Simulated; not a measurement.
# 4-layer 1T-CdBrI (AA) in a perpendicular field

What dipole does a perpendicular field induce in the 4-layer 1T-CdBrI (AA), and does the gap follow? A positive field points along +c.

Main program and level: unnamed code; plane-wave DFT, PBE-D3(BJ), built-in PAW.

## Step 1: The structure

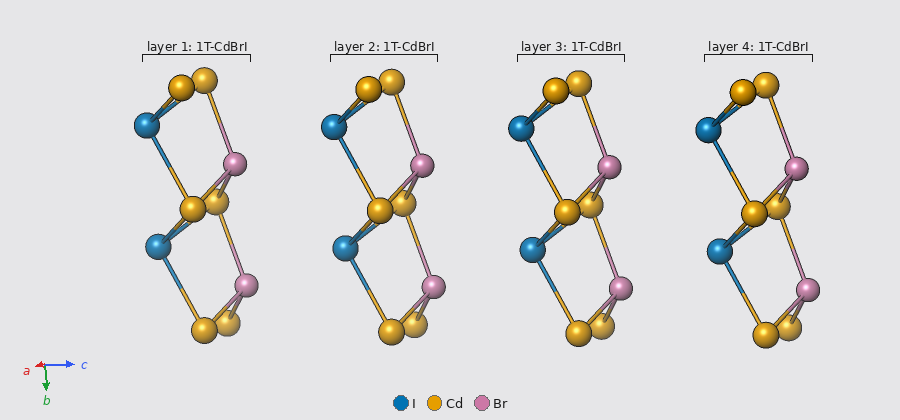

Start, viewed from the side, with the c axis across the page; iodine blue, cadmium orange, bromine pink. 1×2×1 cells are drawn. Some periodic images of atoms are drawn too.

The cell holds 12 atoms: 4 I, 4 Cd and 4 Br. Cell: a = 4.200 Å, b = 4.200 Å, c = 68.589 Å, α = 90.0°, β = 90.0°, γ = 120.0°. Regions: layer 1: 1T-CdBrI, 3 atoms (1 I, 1 Cd and 1 Br); layer 2: 1T-CdBrI, 3 atoms (1 I, 1 Cd and 1 Br); layer 3: 1T-CdBrI, 3 atoms (1 I, 1 Cd and 1 Br); layer 4: 1T-CdBrI, 3 atoms (1 I, 1 Cd and 1 Br). Vacuum lies along c.

## Step 2: Relaxation

The starting cell is a guess, so the in-plane lattice and the atoms are relaxed first, with the slab cut off from its images along the normal.

The input, input.yaml:

```yaml
crystal:
  lattice:
    - [4.2, 0.0, 0.0]
    - [-2.1, 3.6373066959, 0.0]
    - [0.0, 0.0, 68.5890259376]
  atoms:
    - { symbol: I, position: [0.6666666667, 0.3333333333, 0.3630318358] }
    - { symbol: Cd, position: [0.0, 0.0, 0.3827939548] }
    - { symbol: Br, position: [0.3333333333, 0.6666666667, 0.3959781629] }
    - { symbol: I, position: [0.6666666667, 0.3333333333, 0.4433618362] }
    - { symbol: Cd, position: [0.0, 0.0, 0.4631239553] }
    - { symbol: Br, position: [0.3333333333, 0.6666666667, 0.4763081633] }
    - { symbol: I, position: [0.6666666667, 0.3333333333, 0.5236918367] }
    - { symbol: Cd, position: [0.0, 0.0, 0.5434539557] }
    - { symbol: Br, position: [0.3333333333, 0.6666666667, 0.5566381638] }
    - { symbol: I, position: [0.6666666667, 0.3333333333, 0.6040218371] }
    - { symbol: Cd, position: [0.0, 0.0, 0.6237839561] }
    - { symbol: Br, position: [0.3333333333, 0.6666666667, 0.6369681642] }
  periodic: [true, true, false]
kpoints:
  mp_grid: { grid: [12, 12, 1] }
hamiltonian:
  xc: pbe
  dispersion: d3bj
scf:
  occupations: { method: fermi_dirac, width: 0.05 }
  convergence: { dr2_threshold: 1.0e-09 }
relax:
  f_tol: 0.004
  max_steps: 90
  cell: {}
output:
  write_potential: true
  write_density: true
  volumetric_format: npy
```

The run is started by

```sh
dft run input.yaml --threads 4 --pin off --max-ram 12288MiB --backend cpu --events-out ev --progress --plain --runs-dir out
```

Numbers of over 12 decimals in the logs are rounded to 6 here.

What it wrote:

```text
Warning: relax.cell: scf.convergence.dr2_threshold = 1e-9 eV is looser than the 1.44786244753e-10 eV advised for a relaxation that steers and ends on the stress (1e-10 eV for each atom of the cell: 12, times the square of relax.cell.stress_2d_tol = 0.05 N/m over 28.8 Å (the atoms' height at the walk's start and 5 Å past either face), 1.737e-2 GPa, over a crystal's default 0.05). What an SCF threshold leaves in a stress goes as its square root, and in the free energy as the threshold itself, and one threshold admits the most on a small cell: [figures from the program's tests cut] Set scf.convergence.dr2_threshold to 1.44786244753e-10 eV or tighter. [rest of the remark cut]
Engine: dft, aarch64-unknown-linux-gnu
Pseudopotentials: kind: paw
Pseudopotential: I, paw, valence charge 17, recommended cutoff 420 eV (normal), I.paw
Pseudopotential: Cd, paw, valence charge 20, recommended cutoff 420 eV (normal), Cd.paw
Pseudopotential: Br, paw, valence charge 7, recommended cutoff 420 eV (normal), Br.paw
Functional definition: PBE
  parameter kappa = 0.804
  parameter beta = 0.066725
  exchange = pbe_x(kappa = kappa, mu = beta*pi^2/3)
  correlation = pbe_c(beta = beta)
Crystal: 12 atoms, lattice volume = 1047.813 Å³
Basis set: ecut = 420 eV, 20167 PW (Γ), exchange–correlation on 60×60×960 points (8 copies of the dense FFT grid, shifted against one another)
Bands: 106, of which v1, the nominal top of the filled ones, is band 88 counted from 1 (87 counted from 0)
Symmetry: 6 space group operations
Space group: P3m1 (ITA 156), of the structure as read, at distance tolerance 1.0e-4 Å
k-points: 19 of 144 (time reversal used)
Non-local potential: I, projectors of the file, l = 0: 2, l = 1: 2, l = 2: 2, l = 3: 2
Non-local potential: Cd, projectors of the file, l = 0: 3, l = 1: 2, l = 2: 2, l = 3: 1
Non-local potential: Br, projectors of the file, l = 0: 2, l = 1: 2, l = 2: 2
PAW form: soft (Blöchl's): semilocal exchange-correlation on the pseudo side does not see the compensation charge
PAW one-centre angular grid: I, 590 points (default); XC on 64 Gauss nodes
PAW one-centre angular grid: Cd, 590 points (default); XC on 64 Gauss nodes
PAW one-centre angular grid: Br, 110 points (default); XC on 64 Gauss nodes
Initial density: superposition of atomic densities (neutral atoms: chi_scale 0, normalization atom), corrected by the library's trained network
Initial wavefunctions: pseudopotential atomic-orbital guess
Functional: x = pbe(κ = 0.804, μ = 0.219515), c = pbe(β = 0.066725)
SCF iter   1: F=—  HF=-74208.278401 eV  |F-HF|=—  |Δ(HF+E_count)|=         —  Δρ=1.01e-3  dr2=2.59e-2  ethr=1.77e-3  ⟨swp⟩=16.3  Hψ=13630  notcnv=0  defer=124
preconditioner: auto → Resta (q_TF=auto, 2.027 Å⁻¹)  ε∞=1.9  [insulator: Δε(μ)=1.706 eV  Ē_g=12.132 eV  σ=0.050 eV  W_gap=1.00  n_scr=182 (ndim 8)  ℏωp=11.7 eV  f_vac=0.678  D(μ)=0.00/eV (n_scr^D=0)  ε∞_Penn≈1.9  vacuum switching on, ρ_ref=1.1e-2 e/Å³]
SCF iter   2: F=—  HF=-74208.286612 eV  |F-HF|=—  |Δ(HF+E_count)|=   8.21e-3  Δρ=4.57e-4  dr2=5.41e-3  ethr=1.47e-5  ⟨swp⟩=3.6  Hψ=5276  notcnv=0  defer=246
SCF iter   3: F=—  HF=-74208.285918 eV  |F-HF|=—  |Δ(HF+E_count)|=   6.94e-4  Δρ=2.32e-4  dr2=1.19e-3  ethr=3.07e-6  ⟨swp⟩=2.9  Hψ=3251  notcnv=0  defer=246
SCF iter   4: F=—  HF=-74208.286000 eV  |F-HF|=—  |Δ(HF+E_count)|=   8.20e-5  Δρ=9.39e-5  dr2=1.10e-4  ethr=6.75e-7  ⟨swp⟩=3.3  Hψ=4168  notcnv=0  defer=227
SCF iter   5: F=—  HF=-74208.286037 eV  |F-HF|=—  |Δ(HF+E_count)|=   3.66e-5  Δρ=3.47e-5  dr2=1.95e-5  ethr=6.25e-8  ⟨swp⟩=2.9  Hψ=3647  notcnv=0  defer=227
SCF iter   6: F=—  HF=-74208.286065 eV  |F-HF|=—  |Δ(HF+E_count)|=   2.81e-5  Δρ=1.19e-5  dr2=3.02e-6  ethr=1.11e-8  ⟨swp⟩=2.9  Hψ=3394  notcnv=0  defer=227
SCF iter   7: F=—  HF=-74208.285516 eV  |F-HF|=—  |Δ(HF+E_count)|=   5.49e-4  Δρ=4.97e-6  dr2=5.53e-7  ethr=1.72e-9  ⟨swp⟩=2.9  Hψ=3489  notcnv=0  defer=228
SCF iter   8: F=—  HF=-74208.285516 eV  |F-HF|=—  |Δ(HF+E_count)|=   2.87e-7  Δρ=1.94e-6  dr2=3.76e-8  ethr=3.14e-10  ⟨swp⟩=3.1  Hψ=3384  notcnv=0  defer=228
SCF iter   9: F=—  HF=-74208.285516 eV  |F-HF|=—  |Δ(HF+E_count)|=   7.35e-8  Δρ=4.77e-7  dr2=4.03e-9  ethr=2.14e-11  ⟨swp⟩=3.0  Hψ=4015  notcnv=0  defer=228
SCF iter  10: F=—  HF=-74208.285516 eV  |F-HF|=—  |Δ(HF+E_count)|=   5.91e-9  Δρ=1.87e-7  dr2=1.31e-9  ethr=1.00e-12  ⟨swp⟩=12.4  Hψ=15184  notcnv=0
SCF iter  11: F=-74208.285516 eV  HF=-74208.285516 eV  |F-HF|=6.98e-10  |Δ(HF+E_count)|=   2.36e-9  Δρ=7.43e-8  dr2=1.60e-10  ethr=1.00e-12  ⟨swp⟩=11.3  Hψ=12547  notcnv=0
SCF 1 converged in 11 iterations: F = -74208.285516 eV  dr2 = 1.60e-10
  greatest PAW one-centre occupation: 1.000 electrons in one spin orbital (limit 2), on the Cd atom at site 7 (counted from 0), in its partial waves of l = 0
relax step   1: F+E_penalty+E_count = -74208.28551610 eV  Δ(F+E_penalty+E_count) = +0.000e0 eV  max|allowed force component| = 3.322e0 eV/Å  Δτ_max = 0.0000 Å  P = +35.443 N/m  Ω = 1047.813 Å³  fix = [c, alpha, beta]  reactions: c +0.000 N/m  (11 SCF iters, accepted)
Crystal: 12 atoms, lattice volume = 1084.077 Å³
Basis set: ecut = 420 eV, 21127 PW (Γ), exchange–correlation on 60×60×960 points (8 copies of the dense FFT grid, shifted against one another)
Initial density: handed on by an earlier stage of this run
Initial wavefunctions: those handed on with the density
iter 1 solved again at ethr=4.44e-5 eV; its pass at ethr=3.10e-3 eV (dr2=7.82e-2 eV) is discarded
SCF iter   1: F=—  HF=-74212.412873 eV  |F-HF|=—  |Δ(HF+E_count)|=         —  Δρ=3.13e-3  dr2=7.39e-2  ethr=4.44e-5  ⟨swp⟩=8.7  Hψ=13140  notcnv=0  defer=28
preconditioner: auto → Resta (q_TF=auto, 2.015 Å⁻¹)  ε∞=2.0  [insulator: Δε(μ)=1.466 eV  Ē_g=11.739 eV  σ=0.050 eV  W_gap=1.00  n_scr=180 (ndim 8)  ℏωp=11.5 eV  f_vac=0.673  D(μ)=0.00/eV (n_scr^D=0)  ε∞_Penn≈2.0  vacuum switching on, ρ_ref=1.0e-2 e/Å³]
SCF iter   2: F=—  HF=-74212.402451 eV  |F-HF|=—  |Δ(HF+E_count)|=   1.04e-2  Δρ=1.59e-3  dr2=1.50e-2  ethr=4.20e-5  ⟨swp⟩=2.4  Hψ=4013  notcnv=0  defer=117
SCF iter   3: F=—  HF=-74212.404834 eV  |F-HF|=—  |Δ(HF+E_count)|=   2.38e-3  Δρ=4.15e-4  dr2=7.59e-3  ethr=8.53e-6  ⟨swp⟩=2.8  Hψ=3104  notcnv=0  defer=124
SCF iter   4: F=—  HF=-74212.403938 eV  |F-HF|=—  |Δ(HF+E_count)|=   8.96e-4  Δρ=1.64e-4  dr2=5.21e-4  ethr=4.31e-6  ⟨swp⟩=2.6  Hψ=3094  notcnv=0  defer=156
SCF iter   5: F=—  HF=-74212.404029 eV  |F-HF|=—  |Δ(HF+E_count)|=   9.08e-5  Δρ=6.74e-5  dr2=5.05e-5  ethr=2.96e-7  ⟨swp⟩=3.1  Hψ=3592  notcnv=0  defer=150
[...]
relax step  13: F+E_penalty+E_count = -74214.10852295 eV  Δ(F+E_penalty+E_count) = -5.429e-3 eV  max|allowed force component| = 8.475e-3 eV/Å  Δτ_max = 0.0945 Å  P = +0.022 N/m  Ω = 1016.377 Å³  energy of the carried Pulay correction = +2.358e-3 eV  fix = [c, alpha, beta]  reactions: c +0.000 N/m  (10 SCF iters, accepted)
relax step  14: F+E_penalty+E_count = -74214.10901306 eV  Δ(F+E_penalty+E_count) = -4.901e-4 eV  max|allowed force component| = 1.733e-2 eV/Å  Δτ_max = 0.0747 Å  P = +0.013 N/m  Ω = 1014.603 Å³  energy of the carried Pulay correction = +2.494e-3 eV  fix = [c, alpha, beta]  reactions: c +0.000 N/m  (10 SCF iters, accepted)
relax step  15: F+E_penalty+E_count = -74214.10928374 eV  Δ(F+E_penalty+E_count) = -2.707e-4 eV  max|allowed force component| = 7.989e-3 eV/Å  Δτ_max = 0.0473 Å  P = +0.014 N/m  Ω = 1013.694 Å³  energy of the carried Pulay correction = +2.565e-3 eV  fix = [c, alpha, beta]  reactions: c +0.000 N/m  (10 SCF iters, accepted)
relax step  16: F+E_penalty+E_count = -74214.10952392 eV  Δ(F+E_penalty+E_count) = -2.402e-4 eV  max|allowed force component| = 1.574e-3 eV/Å  Δτ_max = 0.0317 Å  P = +0.002 N/m  Ω = 1014.756 Å³  energy of the carried Pulay correction = +2.483e-3 eV  fix = [c, alpha, beta]  reactions: c +0.000 N/m  (9 SCF iters, accepted)
Initial wavefunctions: pseudopotential atomic-orbital guess (no wavefunctions were taken with the density)
iter 1 solved again at ethr=4.49e-6 eV; its pass at ethr=3.10e-3 eV (dr2=7.90e-3 eV) is discarded
SCF iter   1: F=—  HF=-74214.107041 eV  |F-HF|=—  |Δ(HF+E_count)|=         —  Δρ=3.30e-5  dr2=1.95e-6  ethr=4.49e-6  ⟨swp⟩=7.8  Hψ=19352  notcnv=0  defer=16
eigensolver tolerance schedule: the retry pair's looser diagonalisation over-reported the residual by 4046.57 of it (diagonalisation noise at an unbounded share of the residual, at the tolerance the schedule requests for it); recorded, not acted on — ethr = c·dr2/N_el stays at c = 1.0e-1
preconditioner: auto → Resta (q_TF=auto, 2.037 Å⁻¹)  ε∞=2.1  [insulator: Δε(μ)=1.648 eV  Ē_g=11.439 eV  σ=0.050 eV  W_gap=1.00  n_scr=182 (ndim 8)  ℏωp=11.9 eV  f_vac=0.621  D(μ)=0.00/eV (n_scr^D=0)  ε∞_Penn≈2.1  vacuum switching on, ρ_ref=9.5e-3 e/Å³]
SCF iter   2: F=—  HF=-74214.107267 eV  |F-HF|=—  |Δ(HF+E_count)|=   2.26e-4  Δρ=1.54e-5  dr2=6.22e-7  ethr=1.11e-9  ⟨swp⟩=5.1  Hψ=7277  notcnv=0  defer=9
SCF iter   3: F=—  HF=-74214.107267 eV  |F-HF|=—  |Δ(HF+E_count)|=   4.55e-7  Δρ=5.33e-6  dr2=2.35e-7  ethr=3.54e-10  ⟨swp⟩=2.6  Hψ=3126  notcnv=0  defer=9
SCF iter   4: F=—  HF=-74214.107267 eV  |F-HF|=—  |Δ(HF+E_count)|=   4.79e-8  Δρ=1.49e-6  dr2=7.73e-8  ethr=1.33e-10  ⟨swp⟩=3.0  Hψ=3212  notcnv=0  defer=9
SCF iter   5: F=-74214.107267 eV  HF=-74214.107267 eV  |F-HF|=5.38e-10  |Δ(HF+E_count)|=   9.27e-9  Δρ=3.76e-7  dr2=5.41e-10  ethr=1.00e-12  ⟨swp⟩=23.1  Hψ=19839  notcnv=0
SCF 17 converged in 5 iterations: F = -74214.107267 eV  dr2 = 5.41e-10
relax step  17: F+E_penalty+E_count = -74214.10726700 eV  Δ(F+E_penalty+E_count) = +2.257e-3 eV  max|allowed force component| = 1.631e-3 eV/Å  Δτ_max = 0.0000 Å  P = -0.005 N/m  Ω = 1014.756 Å³  fix = [c, alpha, beta]  reactions: c -0.000 N/m  stress off target by 4.65e-3 N/m on what of the cell is left free  SCF on the basis re-selected at this cell (its energy is not comparable with the rows above)  (5 SCF iters)
basis re-selected at this cell: Δ(F+E_penalty+E_count) = +2.257e-3 eV, ΔP = -0.007 N/m vs the last step (what re-selecting the basis moved, of the pressure what is left beyond the Pulay correction that the steps carried, after the strain that the cell walked since its last selection, with what the two solves' SCF thresholds leave and, on support functions, any second-order correction that the steps lacked; it is no m [...]
WARN: The output density's exchange-correlation potential varies sharply where the density is thin. Do not read a vacuum level from v_tot or v_xc, or from such a field of the output density. On a cell that repeats whose density bears no net charge and no dipole along the vacuum's axis use v_es (v_loc + v_h of the components); under efield.dipole_correction with no amplitude use v_es + v_field, which holds any externa [...]
SCF converged after 5 iterations
Free energy (F): -74214.107267 eV
Harris-Foulkes:  -74214.107267 eV  (|F-HF|=5.38e-10)
Internal energy: -74214.107267 eV  (E = F + TS)
E sigma→0 (E₀):  -74214.107267 eV
Fermi energy:    -5.069296 eV
--- Per-component energies (eV) ---
  E_band       = -5772.826639
  E_kinetic    = 3305.541398
  E_local      = -1653430.393252  (includes V_loc(G=0)·N_el)
  E_nonlocal   = 56.601123
  E_hartree    = 824992.962590
  E_xc         = -2272.922486
  E_vxc        = -1809.549987  (∫ρ·V_xc dr)
  E_paw        = -44589.744597  (= ΣΔE_a)
  E_vpaw       = -3880.949753  (= ΣTr[D̂ρ^β])
  E_aug_tail   = 0.000198  (compensation charges beyond the density's cutoff)
  E_ewald      = 797727.256116
  E_disp       = -3.408359  (pairwise vdW)
  E_smearing   = -0.000000  (= −TS)
  E_closure    = -0.000000  (closes the sum)
  Σ components = -74214.107267   (vs F -74214.107267, Δ=0.00e0)
--- Forces (eV/Å), atoms counted from 1 ---
  atom   1  I      0.00000000    -0.00000000    -0.00015307
  atom   2  Cd    -0.00000000    -0.00000000    -0.00026912
  atom   3  Br     0.00000000     0.00000000    -0.00042268
  atom   4  I      0.00000000    -0.00000000     0.00037872
  atom   5  Cd     0.00000000    -0.00000000    -0.00043742
  atom   6  Br     0.00000000     0.00000000     0.00160628
  atom   7  I     -0.00000000    -0.00000000    -0.00163108
  atom   8  Cd    -0.00000000    -0.00000000    -0.00021715
  atom   9  Br     0.00000000     0.00000000     0.00122617
  atom  10  I     -0.00000000    -0.00000000    -0.00058013
  atom  11  Cd    -0.00000000    -0.00000000    -0.00018661
  atom  12  Br    -0.00000000     0.00000000     0.00068554
  max |Σ_I F_I| component: 5.56e-7 eV/Å
--- 2D stress c σ (N/m, compression-positive) ---
       -0.004655       0.000000      -0.000000
        0.000000      -0.004655      -0.000000
       -0.000000      -0.000000      -0.000000
  P = ½ c Tr σ = -0.0047 N/m
--- Band table (eV; the first three rows and the last of 19) ---
  k-point 0: bands = [... 84 lower, -6.2194, -6.2194, -5.9309, -5.9309, -4.2825, -3.7974, -3.3967, -2.9496, ... 14 higher]
  k-point 1: bands = [... 84 lower, -6.4751, -6.2589, -6.1881, -5.9696, -4.0344, -3.5920, -3.2434, -2.8493, ... 14 higher]
  k-point 2: bands = [... 84 lower, -6.6375, -6.5864, -6.3569, -6.0645, -3.6087, -3.2695, -2.9817, -2.6718, ... 14 higher]
  k-point 18: bands = [... 84 lower, -7.2461, -6.9379, -6.8605, -6.5687, -3.6062, -3.2617, -2.9604, -2.6009, ... 14 higher]
  the weakly bound empty levels are not read free of the cell's end (no_gap_told)
--- Relaxed structure (16 steps of the walk, 15 accepted, 1 SCFs on fresh bases) ---
  F+E_penalty+E_count = -74214.10726700 eV   max|allowed force component| = 1.631e-3 eV/Å   (the final SCF, on the basis selected at the relaxed cell)
  cell:  # Å, volume = 1014.7555 Å³
    - [4.133216, 0, 0]
    - [-2.066608, 3.579470, 0]
    - [0, 0, 68.5890259376]
  atoms:
    - { symbol: I, position: [0.666667, 0.333333, 0.333407] }
    - { symbol: Cd, position: [-2.8341704870540656e-17, 0, 0.359346] }
    - { symbol: Br, position: [0.333333, 0.666667, 0.381511] }
    - { symbol: I, position: [0.666667, 0.333333, 0.428824] }
    - { symbol: Cd, position: [-1.0215390023994884e-17, 0, 0.454673] }
    - { symbol: Br, position: [0.333333, 0.666667, 0.476821] }
    - { symbol: I, position: [0.666667, 0.333333, 0.524110] }
    - { symbol: Cd, position: [7.858541442388446e-18, 0, 0.549956] }
    - { symbol: Br, position: [0.333333, 0.666667, 0.572107] }
    - { symbol: I, position: [0.666667, 0.333333, 0.619462] }
    - { symbol: Cd, position: [2.603913269177234e-17, 0, 0.645327] }
    - { symbol: Br, position: [0.333333, 0.666667, 0.667613] }
```

Wall time 18 min (4 threads of Arm Neoverse V2, shared host); peak memory 3.3 GiB; 71 min of CPU time.

Relaxation path:

```csv
step,energy less that of the first step (eV),largest force component (eV/Å),volume (Å³)
1,0.0000,3.3221,1047.81
2,-4.1180,1.6520,1084.08
3,-5.0779,0.7328,1085.00
4,-5.2960,0.2579,1083.91
5,-5.4338,0.1876,1075.37
6,-5.5423,0.0983,1065.15
7,-5.6357,0.0702,1053.38
8,-5.7102,0.0555,1041.46
9,-5.7649,0.0380,1031.30
10,-5.8012,0.0332,1024.22
11,-5.8176,0.0528,1014.53
12,-5.8159,0.1151,1021.25
13,-5.8230,0.0085,1016.38
14,-5.8235,0.0173,1014.60
15,-5.8238,0.0080,1013.69
16,-5.8240,0.0016,1014.76
17*,-5.8218,0.0016,1014.76
```

Relaxation steps marked * repeat the geometry before them on a plane-wave basis chosen anew for their cell, so energy and pressure can jump there. Relaxation step 12 was tried and not accepted.

The run keeps the 6 symmetry operations that it works with, so distortions that break them were not tested.

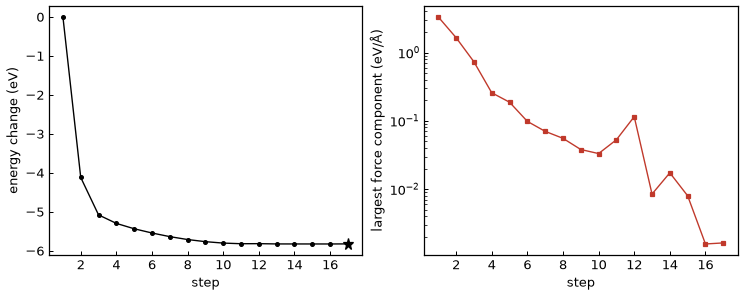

Energy and largest force along the relaxation. Stars mark steps on a basis chosen anew.

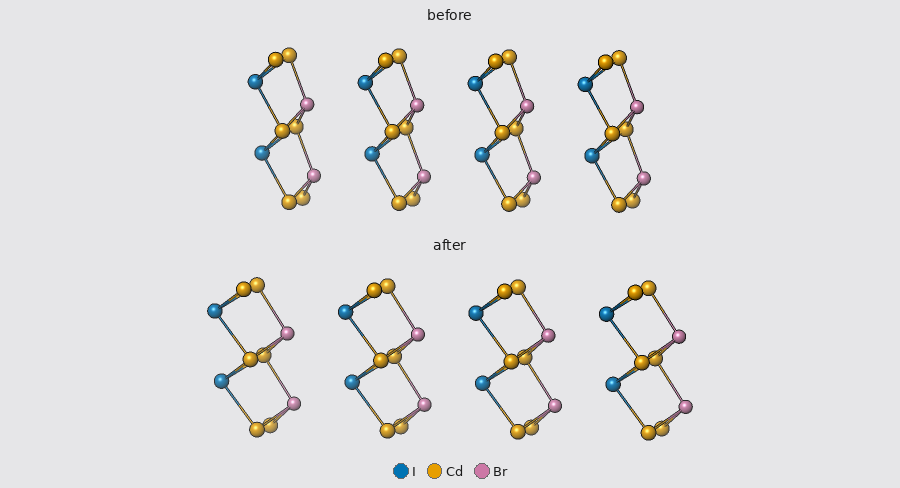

Before and after, at one scale.

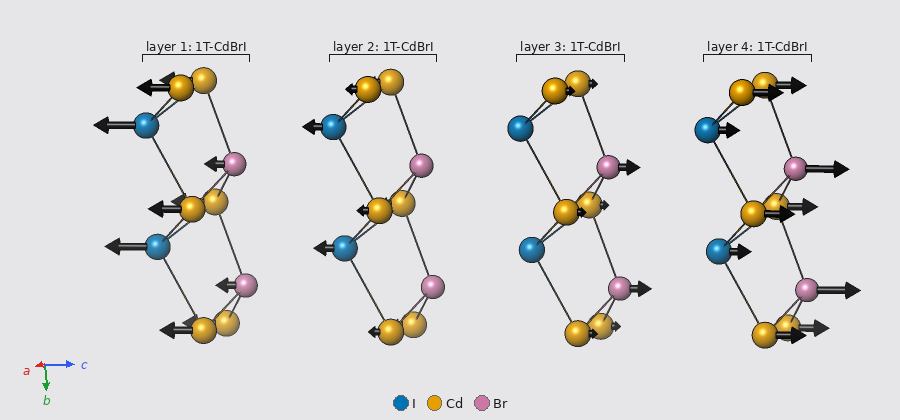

Displacements in the relaxation, scaled, measured against the changing cell; the longest in the cell stands for 2.10 Å. 1×2×1 cells are drawn. Some periodic images of atoms are drawn too.

```csv
cell as run,before,after,change
a (Å),4.200,4.133,-1.6 %
b (Å),4.200,4.133,-1.6 %
```

The atoms that moved most (Å, along periodic axes as changes of fractional coordinates times the final cell, across vacuum about the mean position):

```csv
atom,dx,dy,dz,length
Br12,0.000,0.000,2.102,2.102
I1,0.000,0.000,-2.032,2.032
Cd2,0.000,0.000,-1.608,1.608
Cd11,0.000,0.000,1.478,1.478
Br9,0.000,0.000,1.061,1.061
I10,0.000,0.000,1.059,1.059
I4,0.000,0.000,-0.997,0.997
Br3,0.000,0.000,-0.992,0.992
```

The relaxed structure:

```cif
data_structure
_symmetry_space_group_name_H-M 'P 1'
_symmetry_Int_Tables_number 1
_cell_length_a 4.1332
_cell_length_b 4.1332
_cell_length_c 68.5890
_cell_angle_alpha 90.000
_cell_angle_beta 90.000
_cell_angle_gamma 120.000
_cell_volume 1014.76
loop_
_atom_site_label
_atom_site_type_symbol
_atom_site_fract_x
_atom_site_fract_y
_atom_site_fract_z
_atom_site_occupancy
I1 I 0.66667 0.33333 0.33341 1
Cd2 Cd 0.00000 0.00000 0.35935 1
Br3 Br 0.33333 0.66667 0.38151 1
I4 I 0.66667 0.33333 0.42882 1
Cd5 Cd 0.00000 0.00000 0.45467 1
Br6 Br 0.33333 0.66667 0.47682 1
I7 I 0.66667 0.33333 0.52411 1
Cd8 Cd 0.00000 0.00000 0.54996 1
Br9 Br 0.33333 0.66667 0.57211 1
I10 I 0.66667 0.33333 0.61946 1
Cd11 Cd 0.00000 0.00000 0.64533 1
Br12 Br 0.33333 0.66667 0.66761 1
```

The lattice constant a goes from 4.200 to 4.133 Å.

[end of part 1 of 4]

[Logs are printed without paths, hosts, clocks, repeated set-up lines and the standing remarks that a program may print on its own settings, such as how far it seeks lower states.]

[Hosts, paths, dates, database ids (printed as entryN), source tags and the programs' standing remarks are cut or masked in the printed files.]

[Maps of the electrostatic potential energy from the program leave out the sawtooth potential of an applied field or a dipole correction, so their vacuum need not be flat; planar profiles and work functions include it.]
